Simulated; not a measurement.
HfNH₄BrCl₂O: nudged elastic band

HfNH₄BrCl₂O, computed with RHF/def2-SVP.

It belongs to a series of runs on one base structure; here: band between the two ends. Figures and captions count atoms from 1; the log counts them from 0 in places.

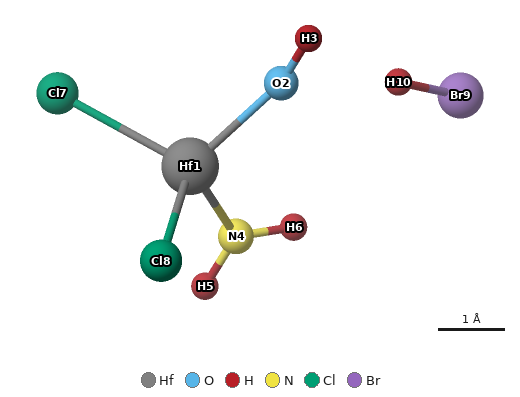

Figure 1. The input geometry (ball-and-stick view, seen at a tilt; atoms are numbered from 1 in the order of the input). Sticks mark near contacts.

Summary:

```tsv
quantity	value
outcome	converged
highest image above the start	0.507 eV
highest image above the end	1.438 eV
hardware	4 threads of Intel Xeon @ 2.50GHz (Skylake/Cascade Lake), 12 GiB of memory available, shared host
wall time	6.2 min (CPU time 23 min)
peak memory	0.52 GiB
```

Whether the highest image is a saddle point, and of what order, was not checked.

Input:
```yaml
crystal:
  periodic: [false, false, false]
  atoms:
    - { symbol: Hf, position_ang: [-0.268813, -0.301916, -0.228577] }
    - { symbol: O, position_ang: [-0.507997, 0.38114, 1.560464] }
    - { symbol: H, position_ang: [-0.966942, 0.513647, 2.372641] }
    - { symbol: "N", position_ang: [1.620858, 0.19126, -0.736633] }
    - { symbol: H, position_ang: [2.076467, -0.030765, -1.606683] }
    - { symbol: H, position_ang: [2.268093, 0.710069, -0.166064] }
    - { symbol: Cl, position_ang: [-1.819887, 0.709641, -1.750368] }
    - { symbol: Cl, position_ang: [-0.546556, -2.681188, -0.308738] }
    - { symbol: Br, position_ang: [2.485835, 2.395225, 2.611896] }
    - { symbol: H, position_ang: [1.288243, 1.694287, 2.358563] }
basis:
  gaussian: { orbitals: def2-SVP }
hamiltonian:
  xc: hf
neb:
  order_check: false
  images: 5
  f_tol: 0.05
  max_iterations: 60
  final_atoms:
    - { symbol: Hf, position_ang: [0.56324968, 0.42653425, 0.13875622] }
    - { symbol: O, position_ang: [-0.66793922, 0.50252582, 2.17427461] }
    - { symbol: H, position_ang: [-1.24902214, -0.18548726, 2.47471979] }
    - { symbol: "N", position_ang: [1.98608058, 0.02952791, -1.22948854] }
    - { symbol: H, position_ang: [2.06743752, -0.82610274, -1.75162489] }
    - { symbol: H, position_ang: [2.73586677, 0.64678984, -1.49128257] }
    - { symbol: Cl, position_ang: [-1.15520565, 1.62831436, -1.01586024] }
    - { symbol: Cl, position_ang: [-0.06558701, -1.89392241, 0.44244786] }
    - { symbol: Br, position_ang: [2.01021488, 2.0730372, 1.5293497] }
    - { symbol: H, position_ang: [-0.59579442, 1.18018305, 2.83520906] }
  initial_path:
    images:
      - { positions_ang: [[-0.268813, -0.301916, -0.228577], [-0.507997, 0.38114, 1.560464], [-0.966942, 0.513647, 2.372641], [1.620858, 0.19126, -0.736633], [2.076467, -0.030765, -1.606683], [2.268093, 0.710069, -0.166064], [-1.819887, 0.709641, -1.750368], [-0.546556, -2.681188, -0.308738], [2.485835, 2.395225, 2.611896], [1.288243, 1.694287, 2.358563]] }
      - { positions_ang: [[-0.17144734, -0.21966563, -0.14535121], [-0.33453473, 0.28294122, 1.85261707], [-0.93829943, 0.2669665, 2.51140525], [1.7829576, 0.1346438, -0.72814423], [2.27031456, -0.31233122, -1.35015057], [2.36400966, 0.79171778, -0.42287769], [-1.63846355, 1.09873124, -1.4798256], [-0.71108444, -2.52806989, -0.43824288], [1.98789631, 2.48728228, 2.01232018], [1.01795235, 1.57918393, 2.29475068]] }
      - { positions_ang: [[-0.07408168, -0.13741527, -0.06212542], [-0.16107245, 0.18474244, 2.14477014], [-0.90965685, 0.02028599, 2.6501695], [1.94505719, 0.0780276, -0.71965546], [2.46416212, -0.59389743, -1.09361814], [2.45992632, 0.87336656, -0.67969138], [-1.45704009, 1.48782147, -1.20928321], [-0.87561288, -2.37495177, -0.56774777], [1.48995762, 2.57933956, 1.41274437], [0.7476617, 1.46408086, 2.23093836]] }
      - { positions_ang: [[0.02328399, -0.0551649, 0.02110036], [0.01238982, 0.08654366, 2.43692321], [-0.88101428, -0.22639451, 2.78893376], [2.10715679, 0.02141141, -0.71116669], [2.65800968, -0.87546365, -0.83708571], [2.55584298, 0.95501533, -0.93650507], [-1.27561664, 1.87691171, -0.93874081], [-1.04014132, -2.22183366, -0.69725265], [0.99201893, 2.67139684, 0.81316855], [0.47737105, 1.34897778, 2.16712605]] }
      - { positions_ang: [[0.20327255, 0.10540148, 0.06031898], [-0.21438652, 0.22520438, 2.34937367], [-1.00368357, -0.21275876, 2.68419577], [2.06679805, 0.02411691, -0.88394064], [2.46115229, -0.85901001, -1.1419321], [2.61585091, 0.8522735, -1.1214309], [-1.23547964, 1.79404593, -0.96444728], [-0.71528988, -2.11252991, -0.31735248], [1.33141758, 2.47194362, 1.0518956], [0.11964923, 1.29271287, 2.38982038]] }
      - { positions_ang: [[0.38326111, 0.26596786, 0.0995376], [-0.44116287, 0.3638651, 2.26182414], [-1.12635285, -0.19912301, 2.57945778], [2.02643932, 0.02682241, -1.05671459], [2.26429491, -0.84255638, -1.4467785], [2.67585884, 0.74953167, -1.30635674], [-1.19534265, 1.71118014, -0.99015376], [-0.39043845, -2.00322616, 0.06254769], [1.67081623, 2.27249041, 1.29062265], [-0.2380726, 1.23644796, 2.61251472]] }
      - { positions_ang: [[0.56324968, 0.42653425, 0.13875622], [-0.66793922, 0.50252582, 2.17427461], [-1.24902214, -0.18548726, 2.47471979], [1.98608058, 0.02952791, -1.22948854], [2.06743752, -0.82610274, -1.75162489], [2.73586677, 0.64678984, -1.49128257], [-1.15520565, 1.62831436, -1.01586024], [-0.06558701, -1.89392241, 0.44244786], [2.01021488, 2.0730372, 1.5293497], [-0.59579442, 1.18018305, 2.83520906]] }
```

Launch command:
```bash
dft run input.yaml --threads 4 --pin off --max-ram 5120MiB --backend cpu --events-out ev --progress --plain --runs-dir out
```

The program's output:
```
Engine: dft, x86_64-unknown-linux-gnu
Functional definition: HF
  exchange = exact_x
  correlation = 0
1531 factors; integrals over basis functions are off by at most 2.6e-4 eV
mean field evaluation 1: about -99863.0422 eV, gradient 5.2e1 eV
mean field evaluation 2: about -99863.1459 eV, gradient 5.2e1 eV
mean field evaluation 4: about -99868.9396 eV, gradient 3.4e0 eV
mean field evaluation 8: about -99869.0028 eV, gradient 3.3e-1 eV
mean field -99869.00318144 eV, -3670.1181732764 hartree, gradient 2.1e-5 eV, S^2 0.000000; 0 other end points of the search recorded, 0 dependent functions left out
the calculation of the forces begins
reference -99869.00318144 eV, -3670.1181732764 hartree; 50, 50 occupied and 98, 98 virtual orbitals, 1531 factors
1533 factors; integrals over basis functions are off by at most 1.2e-3 eV
mean field evaluation 16: about -99864.5549 eV, gradient 4.7e1 eV
mean field -99869.93414345 eV, -3670.1523854990 hartree, gradient 8.4e-5 eV, S^2 0.000000; 0 other end points of the search recorded, 0 dependent functions left out
[... from here on the field's lines of each further geometry are left out, up to the last ...]
NEB iter   1: max|band force component| = 6.930e0 eV/Å  barrier→ = 3.7951 eV  barrier← = 4.7260 eV  Δτ_max = 0.2000 Å  (276 SCF iters)
NEB iter   2: max|band force component| = 2.422e0 eV/Å  barrier→ = 1.6795 eV  barrier← = 2.6105 eV  Δτ_max = 0.2000 Å  (205 SCF iters)
NEB iter   3: max|band force component| = 1.784e0 eV/Å  barrier→ = 0.4791 eV  barrier← = 1.4100 eV  Δτ_max = 0.1989 Å  (204 SCF iters)
NEB iter   4: max|band force component| = 8.102e-1 eV/Å  barrier→ = 0.2086 eV  barrier← = 1.1396 eV  Δτ_max = 0.1997 Å  (193 SCF iters)
NEB iter   5: max|band force component| = 1.174e0 eV/Å  barrier→ = 0.4760 eV  barrier← = 1.4070 eV  Δτ_max = 0.1004 Å  (186 SCF iters)
NEB iter   6: max|band force component| = 5.717e-1 eV/Å  barrier→ = 0.4458 eV  barrier← = 1.3767 eV  Δτ_max = 0.0954 Å  (190 SCF iters)
NEB iter   7: max|band force component| = 5.815e-1 eV/Å  barrier→ = 0.3269 eV  barrier← = 1.2579 eV  Δτ_max = 0.0479 Å  (187 SCF iters)
NEB iter   8: max|band force component| = 7.293e-1 eV/Å  barrier→ = 0.2960 eV  barrier← = 1.2270 eV  CI = image 3  Δτ_max = 0.0963 Å  (195 SCF iters)
NEB iter   9: max|band force component| = 5.781e-1 eV/Å  barrier→ = 0.4253 eV  barrier← = 1.3563 eV  CI = image 3  Δτ_max = 0.1939 Å  (190 SCF iters)
NEB iter  10: max|band force component| = 5.990e-1 eV/Å  barrier→ = 0.6263 eV  barrier← = 1.5573 eV  CI = image 3  Δτ_max = 0.1925 Å  (188 SCF iters)
NEB iter  11: max|band force component| = 3.231e-1 eV/Å  barrier→ = 0.6148 eV  barrier← = 1.5458 eV  CI = image 3  Δτ_max = 0.1870 Å  (190 SCF iters)
NEB iter  12: max|band force component| = 5.314e-1 eV/Å  barrier→ = 0.6020 eV  barrier← = 1.5330 eV  CI = image 3  Δτ_max = 0.0942 Å  (175 SCF iters)
NEB iter  13: max|band force component| = 2.001e-1 eV/Å  barrier→ = 0.5825 eV  barrier← = 1.5135 eV  CI = image 3  Δτ_max = 0.0470 Å  (189 SCF iters)
NEB iter  14: max|band force component| = 1.988e-1 eV/Å  barrier→ = 0.5671 eV  barrier← = 1.4981 eV  CI = image 3  Δτ_max = 0.0235 Å  (185 SCF iters)
NEB iter  15: max|band force component| = 1.901e-1 eV/Å  barrier→ = 0.5613 eV  barrier← = 1.4923 eV  CI = image 3  Δτ_max = 0.0470 Å  (175 SCF iters)
NEB iter  16: max|band force component| = 1.570e-1 eV/Å  barrier→ = 0.5529 eV  barrier← = 1.4838 eV  CI = image 3  Δτ_max = 0.0940 Å  (159 SCF iters)
NEB iter  17: max|band force component| = 1.014e-1 eV/Å  barrier→ = 0.5393 eV  barrier← = 1.4702 eV  CI = image 3  Δτ_max = 0.0941 Å  (182 SCF iters)
NEB iter  18: max|band force component| = 1.094e-1 eV/Å  barrier→ = 0.5259 eV  barrier← = 1.4569 eV  CI = image 3  Δτ_max = 0.0470 Å  (184 SCF iters)
NEB iter  19: max|band force component| = 9.485e-2 eV/Å  barrier→ = 0.5206 eV  barrier← = 1.4515 eV  CI = image 3  Δτ_max = 0.0471 Å  (183 SCF iters)
NEB iter  20: max|band force component| = 6.530e-2 eV/Å  barrier→ = 0.5138 eV  barrier← = 1.4448 eV  CI = image 3  Δτ_max = 0.0469 Å  (183 SCF iters)
NEB iter  21: max|band force component| = 4.771e-2 eV/Å  barrier→ = 0.5101 eV  barrier← = 1.4410 eV  CI = image 3  Δτ_max = 0.0468 Å  (186 SCF iters)
NEB iter  22: max|band force component| = 1.093e-1 eV/Å  barrier→ = 0.5080 eV  barrier← = 1.4390 eV  CI = image 3  Δτ_max = 0.0470 Å  (39 SCF iters)
NEB iter  23: max|band force component| = 8.493e-2 eV/Å  barrier→ = 0.5075 eV  barrier← = 1.4385 eV  CI = image 3  Δτ_max = 0.0196 Å  (186 SCF iters)
the calculation of the forces begins
reference -99869.90944593 eV, -3670.1514778821 hartree; 50, 50 occupied and 98, 98 virtual orbitals, 1534 factors
1531 factors; integrals over basis functions are off by at most 1.4e-3 eV
mean field -99868.49581422 eV, -3670.0995278749 hartree, gradient 8.0e-6 eV, S^2 0.000000; 1 other end points of the search recorded, 0 dependent functions left out
the calculation of the forces begins
reference -99868.49581422 eV, -3670.0995278749 hartree; 50, 50 occupied and 98, 98 virtual orbitals, 1531 factors
NEB iter  24: max|band force component| = 4.086e-2 eV/Å  barrier→ = 0.5074 eV  barrier← = 1.4383 eV  CI = image 3  Δτ_max = 0.0000 Å  (385 SCF iters)
```

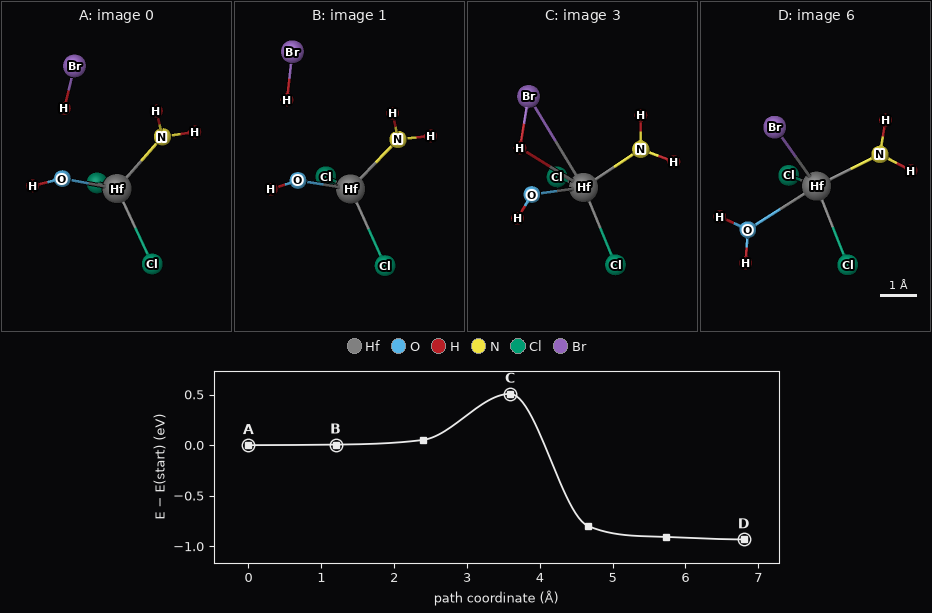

Figure 2. Images of the last band (counted from 0; ball-and-stick, seen at a tilt) above the energy along the path; the line is a cubic interpolation that uses the forces. The highest image is number 3, 0.507 eV above the start and 1.438 eV above the end (the climbing image); the end lies 0.931 eV below the start. The path is 6.80 Å long. The band converged in 24 iterations.

```
Total energy: -99868.49581422 eV, -3670.0995278749 hartree
Atom 0 at     0.040990     0.137786    -0.023187 Å, force     0.003014    -0.011394    -0.000852 eV/Å
Atom 1 at    -0.197334     0.261761     2.015040 Å, force     0.002918     0.014329    -0.005148 eV/Å
Atom 2 at    -0.570733    -0.236482     2.728421 Å, force     0.000374    -0.009690    -0.004641 eV/Å
Atom 3 at     1.929954    -0.015314    -0.710663 Å, force    -0.022206    -0.001732     0.004804 eV/Å
Atom 4 at     2.281466    -0.784059    -1.256568 Å, force     0.002677    -0.002489    -0.000358 eV/Å
Atom 5 at     2.662077     0.661638    -0.581957 Å, force     0.006591     0.006988     0.003558 eV/Å
Atom 6 at    -1.409070     1.510371    -1.338170 Å, force     0.001518    -0.000071     0.001442 eV/Å
Atom 7 at    -0.736292    -2.080771    -0.382513 Å, force     0.000574     0.001220     0.000807 eV/Å
Atom 8 at     1.190335     2.667527     1.489503 Å, force    -0.000058    -0.001216     0.005246 eV/Å
Atom 9 at     0.437909     1.458944     2.166594 Å, force     0.004600     0.004056    -0.004856 eV/Å
Dipole moment:     0.319119    -0.365355     0.481498 e Å
this run last wrote the band of iteration 24 to [file]; this run last wrote the band within `neb.f_tol` of iteration 21 to [file]
```

The last band as extended XYZ (Å, eV, eV/Å):
```
10
Properties=species:S:1:pos:R:3:forces:R:3 image=0 energy=-99869.00318
Hf   -0.2688   -0.3019   -0.2286    0.0054   0.0058   0.0070
O    -0.5080    0.3811    1.5605    0.0016  -0.0060  -0.0093
H    -0.9669    0.5136    2.3726   -0.0040   0.0019   0.0054
N     1.6209    0.1913   -0.7366    0.0035   0.0030   0.0014
H     2.0765   -0.0308   -1.6067   -0.0030  -0.0002   0.0008
H     2.2681    0.7101   -0.1661   -0.0040  -0.0041  -0.0039
Cl   -1.8199    0.7096   -1.7504   -0.0001  -0.0013  -0.0010
Cl   -0.5466   -2.6812   -0.3087    0.0004   0.0019   0.0007
Br    2.4858    2.3952    2.6119    0.0042   0.0016   0.0029
H     1.2882    1.6943    2.3586   -0.0041  -0.0027  -0.0039
10
Properties=species:S:1:pos:R:3:forces:R:3 image=1 energy=-99868.99774
Hf   -0.2307   -0.3138   -0.1965    0.0012   0.0015   0.0048
O    -0.3793    0.1651    1.6654    0.0012   0.0032  -0.0044
H    -0.7236    0.1437    2.5421   -0.0024   0.0000  -0.0008
N     1.7011    0.0095   -0.6839    0.0400   0.0014  -0.0161
H     2.1352   -0.2174   -1.5641   -0.0203   0.0050   0.0109
H     2.3906    0.4557   -0.1016   -0.0236  -0.0050   0.0035
Cl   -1.6590    1.0815   -1.5238   -0.0019  -0.0032  -0.0027
Cl   -0.7899   -2.6098   -0.5902    0.0008  -0.0021   0.0012
Br    2.1184    2.9008    2.3249    0.0053  -0.0012   0.0041
H     1.0664    1.9662    2.2343   -0.0002   0.0005  -0.0005
10
Properties=species:S:1:pos:R:3:forces:R:3 image=2 energy=-99868.95182
Hf   -0.1226   -0.2223   -0.1123   -0.0137  -0.0437  -0.0118
O    -0.2719    0.0621    1.7985   -0.0039   0.0022  -0.0222
H    -0.5674   -0.1252    2.6733   -0.0003  -0.0019  -0.0082
N     1.8181   -0.0774   -0.6623   -0.0074  -0.0082   0.0169
H     2.2551   -0.6481   -1.3676   -0.0013   0.0248  -0.0081
H     2.5000    0.5749   -0.3120   -0.0209  -0.0147   0.0195
Cl   -1.4657    1.4046   -1.2543   -0.0064  -0.0136   0.0068
Cl   -0.8383   -2.4233   -0.6891   -0.0085  -0.0378  -0.0303
Br    1.5560    3.0664    1.8110    0.0363   0.0425   0.0342
H     0.7661    1.9698    2.2213    0.0261   0.0504   0.0033
10
Properties=species:S:1:pos:R:3:forces:R:3 image=3 energy=-99868.49581
Hf    0.0410    0.1378   -0.0232    0.0030  -0.0114  -0.0009
O    -0.1973    0.2618    2.0150    0.0029   0.0143  -0.0051
H    -0.5707   -0.2365    2.7284    0.0004  -0.0097  -0.0046
N     1.9300   -0.0153   -0.7107   -0.0222  -0.0017   0.0048
H     2.2815   -0.7841   -1.2566    0.0027  -0.0025  -0.0004
H     2.6621    0.6616   -0.5820    0.0066   0.0070   0.0036
Cl   -1.4091    1.5104   -1.3382    0.0015  -0.0001   0.0014
Cl   -0.7363   -2.0808   -0.3825    0.0006   0.0012   0.0008
Br    1.1903    2.6675    1.4895   -0.0001  -0.0012   0.0052
H     0.4379    1.4589    2.1666    0.0046   0.0041  -0.0049
10
Properties=species:S:1:pos:R:3:forces:R:3 image=4 energy=-99869.80079
Hf    0.1972    0.4787   -0.0491    0.0816   0.1347  -0.0166
O    -0.2310    0.2848    2.1624   -0.0205   0.0065   0.0553
H    -0.6092   -0.3952    2.7056   -0.0101  -0.0664  -0.0094
N     1.9807   -0.0080   -0.8284    0.0222   0.0031  -0.0594
H     2.2222   -0.8464   -1.3270   -0.0146  -0.0128  -0.0055
H     2.7760    0.6056   -0.7807    0.0290  -0.0149  -0.0664
Cl   -1.3480    1.5782   -1.4998    0.0188   0.0033  -0.0796
Cl   -0.7219   -1.7717   -0.0852    0.0283   0.1090   0.1394
Br    1.2370    2.6421    1.1414   -0.0002   0.0102  -0.1570
H     0.1262    1.0134    2.6671   -0.1346  -0.1726   0.1992
10
Properties=species:S:1:pos:R:3:forces:R:3 image=5 energy=-99869.90945
Hf    0.3949    0.5118    0.0457    0.0061  -0.0010   0.0003
O    -0.4601    0.3867    2.2079   -0.0073   0.0011   0.0007
H    -0.9387   -0.3612    2.5465   -0.0088   0.0016  -0.0040
N     2.0036    0.0046   -1.0512    0.0016   0.0037  -0.0071
H     2.1240   -0.8680   -1.5359   -0.0019  -0.0012  -0.0047
H     2.8129    0.5838   -1.1950   -0.0013   0.0002  -0.0101
Cl   -1.2407    1.6284   -1.2858    0.0024  -0.0014   0.0060
Cl   -0.4282   -1.7781    0.2005    0.0112  -0.0016   0.0097
Br    1.6424    2.4532    1.2807    0.0089  -0.0037   0.0036
H    -0.2809    1.0203    2.8931   -0.0109   0.0021   0.0056
10
Properties=species:S:1:pos:R:3:forces:R:3 image=6 energy=-99869.93414
Hf    0.5633    0.4265    0.1388    0.0025   0.0014  -0.0040
O    -0.6679    0.5025    2.1743   -0.0034  -0.0001   0.0041
H    -1.2490   -0.1855    2.4747    0.0012  -0.0002  -0.0019
N     1.9861    0.0295   -1.2295   -0.0133   0.0044   0.0133
H     2.0674   -0.8261   -1.7516    0.0068  -0.0001  -0.0054
H     2.7359    0.6468   -1.4913    0.0036  -0.0046  -0.0056
Cl   -1.1552    1.6283   -1.0159    0.0013  -0.0004   0.0012
Cl   -0.0656   -1.8939    0.4424    0.0004  -0.0003   0.0001
Br    2.0102    2.0730    1.5293   -0.0011  -0.0002   0.0002
H    -0.5958    1.1802    2.8352    0.0019   0.0002  -0.0021
```
